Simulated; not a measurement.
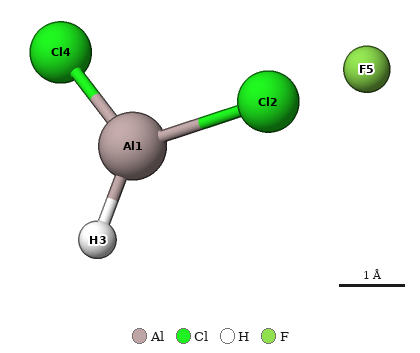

The input geometry (ball-and-stick view, seen at a tilt; atoms are numbered from 1 in the order of the input). Sticks mark near contacts. Bond lengths as drawn: Al–Cl 2.23 to 2.48 Å and Al–H 1.56 Å.

Geometry relaxation, with input and output: AlHCl2F

System: AlHCl2F, multiplicity 2.
Method: UKS PBE-D4/def2-SVP.

The input holds or restrains some coordinates. It belongs to a series of runs on one base structure; here: pulled along the bonds that form and break, towards end B. Figures and captions count atoms from 1; the log counts them from 0 in places.

What the program printed
```
The last accepted step is kept in [file] (removed where the run ends without a failure and the disk answers)
Engine: dft, aarch64-unknown-linux-gnu
Functional definition: PBE
  parameter kappa = 0.804
  parameter beta = 0.06672455060314922
  exchange = pbe_x(kappa = kappa, mu = beta*pi^2/3)
  correlation = pbe_c(beta = beta)
789 factors; their error is unknown
mean field evaluation 1: about -34342.9677 eV, gradient 2.5e1 eV
mean field evaluation 2: about -34152.1086 eV, gradient 1.7e2 eV
mean field evaluation 4: about -34344.7514 eV, gradient 1.4e1 eV
mean field evaluation 8: about -34345.9220 eV, gradient 1.1e-1 eV
mean field evaluation 16: about -34345.8726 eV, gradient 1.4e-4 eV
mean field evaluation 32: about -34344.3368 eV, gradient 1.0e0 eV
mean field -34345.87259725 eV, -1262.1875374805 hartree, gradient 5.7e-5 eV, S^2 0.753690; 4 other end points of the search recorded, 0 dependent functions left out
the calculation of the forces begins
reference -34345.87262865 eV, -1262.1875386342 hartree; 29, 28 occupied and 44, 45 virtual orbitals, 789 factors
relax step   1: F+E_penalty+E_count = -34345.97046433 eV  Δ(F+E_penalty+E_count) = +0.000e0 eV  max|allowed force component| = 3.656e0 eV/Å  E_restraint = 14.88750000 eV  max|allowed force component, restraints' pulls added| = 3.384e1 eV/Å  Δτ_max = 0.0000 Å  (160 SCF iters, accepted)
  distance Cl 1 - F 4 = 1.8000 Å
  distance Al 0 - Cl 1 = 2.4800 Å
these checks for a lower state are left out or cut short: starts, cluster_reference, orbital_swaps, neighbouring_geometries, increment
789 factors; their error is unknown
mean field -34345.14976616 eV, -1262.1609739279 hartree, gradient 1.9e-5 eV, S^2 0.752935; 0 other end points of the search recorded, 0 dependent functions left out
the calculation of the forces begins
reference -34345.14979915 eV, -1262.1609751401 hartree; 29, 28 occupied and 44, 45 virtual orbitals, 789 factors
relax step   2: F+E_penalty+E_count = -34345.25383884 eV  Δ(F+E_penalty+E_count) = +7.166e-1 eV  max|allowed force component| = 3.910e0 eV/Å  E_restraint = 5.59161256 eV  max|allowed force component, restraints' pulls added| = 1.880e1 eV/Å  Δτ_max = 0.1949 Å  (37 SCF iters, accepted)
  distance Cl 1 - F 4 = 1.6708 Å
  distance Al 0 - Cl 1 = 2.8438 Å
these checks for a lower state are left out or cut short: starts, cluster_reference, orbital_swaps, neighbouring_geometries, increment
789 factors; their error is unknown
mean field evaluation 64: about -34344.3475 eV, gradient 3.5e-5 eV
mean field -34344.34751999 eV, -1262.1314919248 hartree, gradient 1.9e-5 eV, S^2 0.751855; 0 other end points of the search recorded, 0 dependent functions left out
the calculation of the forces begins
reference -34344.34755509 eV, -1262.1314932147 hartree; 29, 28 occupied and 44, 45 virtual orbitals, 789 factors
relax step   3: F+E_penalty+E_count = -34344.44804169 eV  Δ(F+E_penalty+E_count) = +8.058e-1 eV  max|allowed force component| = 5.916e0 eV/Å  E_restraint = 0.75280925 eV  max|allowed force component, restraints' pulls added| = 4.249e0 eV/Å  Δτ_max = 0.1928 Å  (37 SCF iters, accepted)
  distance Cl 1 - F 4 = 1.5642 Å
  distance Al 0 - Cl 1 = 3.2154 Å
these checks for a lower state are left out or cut short: starts, cluster_reference, orbital_swaps, neighbouring_geometries, increment
789 factors; their error is unknown
mean field -34344.63523252 eV, -1262.1420651653 hartree, gradient 2.5e-5 eV, S^2 0.752017; 0 other end points of the search recorded, 0 dependent functions left out
the calculation of the forces begins
reference -34344.63526782 eV, -1262.1420664624 hartree; 29, 28 occupied and 44, 45 virtual orbitals, 789 factors
relax step   4: F+E_penalty+E_count = -34344.73032186 eV  Δ(F+E_penalty+E_count) = -2.823e-1 eV  max|allowed force component| = 3.771e0 eV/Å  E_restraint = 0.19231372 eV  max|allowed force component, restraints' pulls added| = 4.856e-1 eV/Å  Δτ_max = 0.1947 Å  (32 SCF iters, accepted)
  distance Cl 1 - F 4 = 1.6081 Å
  distance Al 0 - Cl 1 = 3.3962 Å
these checks for a lower state are left out or cut short: starts, cluster_reference, orbital_swaps, neighbouring_geometries, increment
789 factors; their error is unknown
mean field -34344.71720440 eV, -1262.1450775761 hartree, gradient 9.4e-6 eV, S^2 0.752302; 0 other end points of the search recorded, 0 dependent functions left out
the calculation of the forces begins
reference -34344.71723958 eV, -1262.1450788693 hartree; 29, 28 occupied and 44, 45 virtual orbitals, 789 factors
relax step   5: F+E_penalty+E_count = -34344.81175942 eV  Δ(F+E_penalty+E_count) = -8.144e-2 eV  max|allowed force component| = 3.259e0 eV/Å  E_restraint = 0.20532995 eV  max|allowed force component, restraints' pulls added| = 6.360e-1 eV/Å  Δτ_max = 0.1904 Å  (34 SCF iters, accepted)
  distance Cl 1 - F 4 = 1.6163 Å
  distance Al 0 - Cl 1 = 3.4168 Å
these checks for a lower state are left out or cut short: starts, cluster_reference, orbital_swaps, neighbouring_geometries, increment
789 factors; their error is unknown
mean field -34344.78438300 eV, -1262.1475463441 hartree, gradient 1.4e-5 eV, S^2 0.752419; 0 other end points of the search recorded, 0 dependent functions left out
the calculation of the forces begins
reference -34344.78441787 eV, -1262.1475476257 hartree; 29, 28 occupied and 44, 45 virtual orbitals, 789 factors
relax step   6: F+E_penalty+E_count = -34344.87848015 eV  Δ(F+E_penalty+E_count) = -6.672e-2 eV  max|allowed force component| = 2.554e0 eV/Å  E_restraint = 0.31118722 eV  max|allowed force component, restraints' pulls added| = 2.266e0 eV/Å  Δτ_max = 0.1925 Å  (38 SCF iters, rejected (line search))
  distance Cl 1 - F 4 = 1.6428 Å
  distance Al 0 - Cl 1 = 3.4114 Å
these checks for a lower state are left out or cut short: starts, cluster_reference, orbital_swaps, neighbouring_geometries, increment
789 factors; their error is unknown
mean field evaluation 96: about -34344.6925 eV, gradient 5.7e-2 eV
mean field -34344.69258260 eV, -1262.1441727419 hartree, gradient 2.5e-5 eV, S^2 0.752115; 0 other end points of the search recorded, 0 dependent functions left out
the calculation of the forces begins
reference -34344.69261768 eV, -1262.1441740311 hartree; 29, 28 occupied and 44, 45 virtual orbitals, 789 factors
relax step   7: F+E_penalty+E_count = -34344.78703713 eV  Δ(F+E_penalty+E_count) = +2.472e-2 eV  max|allowed force component| = 3.560e0 eV/Å  E_restraint = 0.17301828 eV  max|allowed force component, restraints' pulls added| = 6.023e-2 eV/Å  Δτ_max = 0.0534 Å  (31 SCF iters, accepted)
  distance Cl 1 - F 4 = 1.6064 Å
  distance Al 0 - Cl 1 = 3.4156 Å
```

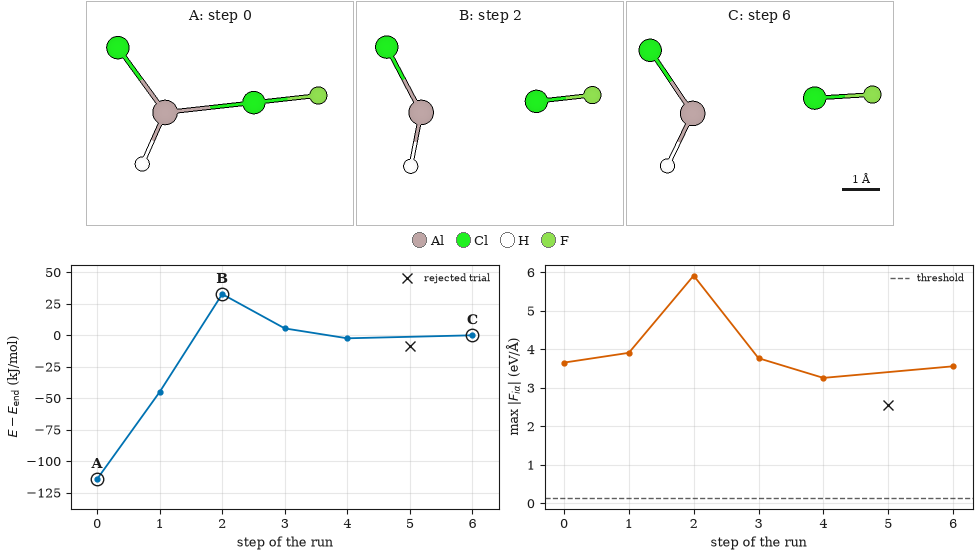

Frames of the restrained relaxation (ball-and-stick view, seen at a tilt) above the curves, on which the letters mark them (the first geometry is step 0 here and step 1 in the log).

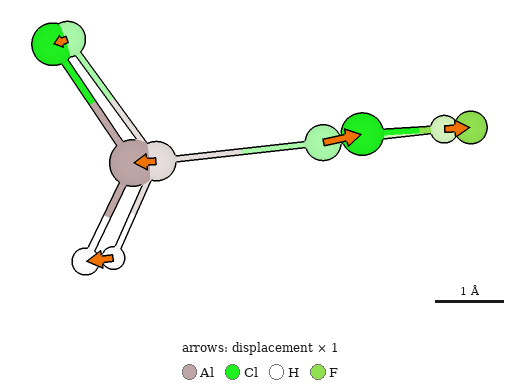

Start (faint) and end (solid) with the displacements as orange arrows, at true length (ball-and-stick view, seen at a tilt). The two geometries are laid on each other by the best rigid fit. The largest move after the best rigid fit is that of Cl2, 0.59 Å. By element the largest moves are Cl 0.59 Å, H 0.41 Å, F 0.39 Å, Al 0.35 Å. Among the contacts that change: Al1–Cl2 2.480 → 3.416 Å, Cl2–F5 1.800 → 1.606 Å, Al1–Cl4 2.230 → 2.117 Å, Al1–H3 1.560 → 1.609 Å. Bonds break: Al1–Cl2 (2.48 → 3.42 Å). Over 6 geometry steps the energy rises by 114.2 kJ/mol. Largest force component: 3.7 eV/Å at the start, 3.6 eV/Å at the end. The line search rejected the trial step at point 5 (counted from 0) and went back. (Atoms are counted from 1 in the order of the input.)

```
789 factors; their error is unknown
mean field -34344.69258260 eV, -1262.1441727419 hartree, gradient 2.5e-5 eV, S^2 0.752115; 1 other end points of the search recorded, 0 dependent functions left out
the calculation of the forces begins
reference -34344.69261768 eV, -1262.1441740311 hartree; 29, 28 occupied and 44, 45 virtual orbitals, 789 factors
Total energy: -34344.78707221 eV, -1262.1476451709 hartree
Atom 0 at    -0.011337     0.000079    -0.346776 Å, force    -0.006880    -0.000572     0.448226 eV/Å
Atom 1 at    -0.060687    -0.000762     3.068482 Å, force    -0.137116    -0.002112    -3.560335 eV/Å
Atom 2 at     1.356483     0.000046    -1.194513 Å, force     0.019499     0.000178    -0.013231 eV/Å
Atom 3 at    -1.883212     0.000094    -1.335152 Å, force    -0.024796     0.000126    -0.020023 eV/Å
Atom 4 at     0.018554     0.000544     4.672958 Å, force     0.149293     0.002380     3.145363 eV/Å
Dipole moment:     0.169853     0.000012    -0.395188 e Å
```

Trajectory as extended XYZ (Å, eV, eV/Å), 7 frames, from step=1 to step=7
```
5
Properties=species:S:1:pos:R:3:forces:R:3 step=1 energy=-34345.97046
Al    0.0000    0.0000    0.0000   -1.7336   0.0000   0.7311
Cl    0.0000    0.0000    2.4800   -0.0196   0.0000  -3.6561
H     1.3510    0.0000   -0.7800    0.3712   0.0000  -0.1106
Cl   -1.9312    0.0000   -1.1150    1.3856   0.0000   0.9057
F     0.0000    0.0000    4.2800   -0.0036   0.0000   2.1298
5
Properties=species:S:1:pos:R:3:forces:R:3 step=2 energy=-34345.25384
Al   -0.0169    0.0000   -0.1942   -1.4449   0.0000   1.6586
Cl   -0.0004    0.0000    2.6496   -0.0653   0.0000  -3.9101
H     1.3690    0.0000   -0.7929    1.1249   0.0000  -0.7444
Cl   -1.9320    0.0000   -1.1179    0.3612   0.0000   0.0204
F     0.0002    0.0000    4.3204    0.0240   0.0000   2.9755
5
Properties=species:S:1:pos:R:3:forces:R:3 step=3 energy=-34344.44804
Al   -0.0432    0.0000   -0.3852   -0.1707   0.0000   2.1891
Cl    0.0029    0.0000    2.8298   -0.0768   0.0000  -5.9157
H     1.4088    0.0000   -0.8287    1.0853   0.0000  -0.9395
Cl   -1.9500    0.0000   -1.1450   -0.8679   0.0000  -0.7709
F     0.0013    0.0000    4.3940    0.0301   0.0000   5.4370
5
Properties=species:S:1:pos:R:3:forces:R:3 step=4 energy=-34344.73032
Al   -0.0364    0.0000   -0.4155   -0.2861   0.0000   1.0942
Cl   -0.0163    0.0000    2.9806   -0.0949   0.0000  -3.7705
H     1.4327    0.0000   -1.0131    0.1499   0.0000  -0.4404
Cl   -1.9728    0.0000   -1.2755    0.1567   0.0000  -0.1995
F     0.0126    0.0000    4.5884    0.0745   0.0000   3.3163
5
Properties=species:S:1:pos:R:3:forces:R:3 step=5 energy=-34344.81176
Al   -0.0080    0.0000   -0.3519    0.1210   0.0000   0.3652
Cl   -0.1139    0.0000    3.0632   -0.2381   0.0000  -3.2592
H     1.3841    0.0000   -1.1972   -0.1823   0.0000   0.0841
Cl   -1.8935    0.0000   -1.3202    0.0285   0.0000  -0.0235
F     0.0511    0.0000    4.6710    0.2709   0.0000   2.8333
5
Properties=species:S:1:pos:R:3:forces:R:3 step=6 energy=-34344.87848 accepted=F
Al   -0.0233    0.0000   -0.3436    0.1218   0.0000   0.3483
Cl    0.0787    0.0000    3.0664    0.1411   0.0000  -2.5541
H     1.3402    0.0000   -1.2186   -0.0746   0.0000   0.0762
Cl   -1.8911    0.0000   -1.3403   -0.0068   0.0000   0.0414
F    -0.0848    0.0000    4.7010   -0.1815   0.0000   2.0882
5
Properties=species:S:1:pos:R:3:forces:R:3 step=7 energy=-34344.78704
Al   -0.0113    0.0001   -0.3468   -0.0069  -0.0006   0.4482
Cl   -0.0607   -0.0008    3.0685   -0.1371  -0.0021  -3.5603
H     1.3565    0.0000   -1.1945    0.0195   0.0002  -0.0132
Cl   -1.8832    0.0001   -1.3352   -0.0248   0.0001  -0.0200
F     0.0186    0.0005    4.6730    0.1493   0.0024   3.1454
```

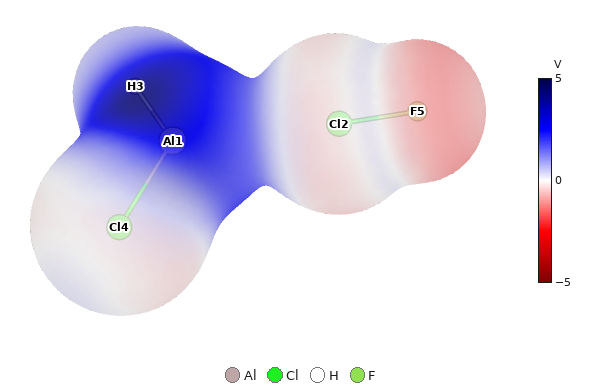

The molecular electrostatic potential painted on the density surface at 0.004 e/bohr³, seen at a tilt; the colour scale runs from red (negative) to blue (positive).

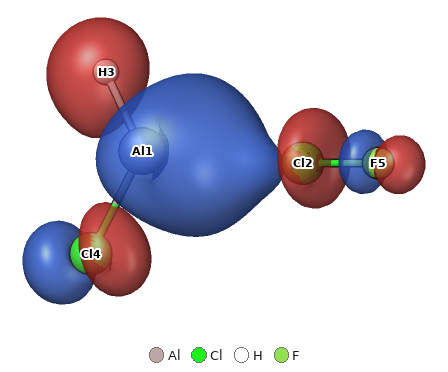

One frontier orbital at ±0.1 Å⁻³ᐟ² (red and blue are the two phases), seen at an oblique angle. The HOMO (α), at −5.54 eV. By Hirshfeld shares it lies mainly on Al1 (60 %), H3 (15 %), Cl2 (10 %) and Cl4 (10 %); it is symmetric in the molecular plane (σ or in-plane lone-pair type).

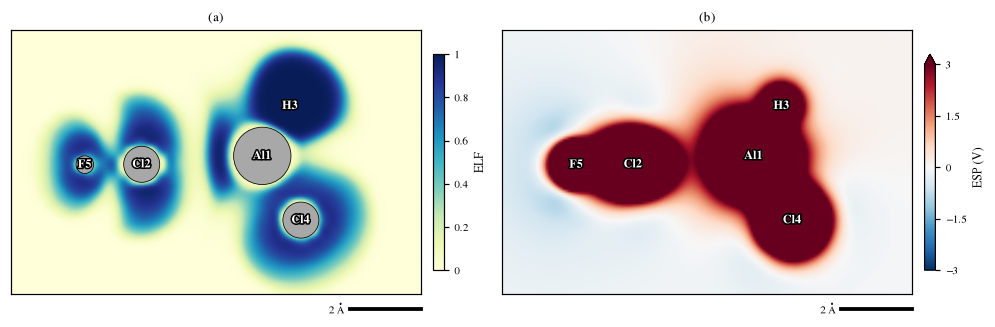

(a) ELF; (b) electrostatic potential on the molecular plane. Grey discs, where drawn, cover atomic cores. Al–Cl (2.12 Å): the ELF peaks at about 0.85 in the valence shell of Cl, 0.9 Å from its nucleus, and is about 0.75 at the midpoint. Al–H (1.61 Å): the ELF climbs to about 1 towards the hydrogen, as it does in any bond to H.

This output came from the following input.

Input
```yaml
crystal:
  periodic: [false, false, false]
  atoms:
    - { symbol: Al, position_ang: [0.0, 0.0, 0.0] }
    - { symbol: Cl, position_ang: [0.0, 0.0, 2.48] }
    - { symbol: H, position_ang: [1.351, 0.0, -0.78] }
    - { symbol: Cl, position_ang: [-1.9312, 0.0, -1.115] }
    - { symbol: F, position_ang: [0.0, 0.0, 4.28] }
magnetization:
  spin_polarized: true
  initial_magnetization: 1
basis:
  gaussian: { orbitals: def2-SVP }
hamiltonian:
  xc: pbe
  dispersion: d4
relax:
  f_tol: 0.15
  max_steps: 25
  restrain:
    - { distance: [1, 4], at: 1.5, k: 30.0 }
    - { distance: [0, 1], at: 3.43, k: 30.0 }
output:
  orbitals: {}
```

Run as:
```bash
dft run input.yaml --threads 2 --pin off --max-ram 3072MiB --backend cpu --events-out ev --progress --plain --runs-dir out
```

Summary

```tsv
quantity	value
outcome	converged under the restraints of the input
total energy	−34344.7871 eV
mean-field energy	−34344.6926 eV
⟨S²⟩	0.752
largest force (length of the vector) at the end, held atoms and coordinates included	3.563 eV/Å
hardware	2 threads of Arm Neoverse V2, 24 GiB of memory available, shared host
wall time	15 s (CPU time 29 s)
peak memory	0.17 GiB
```
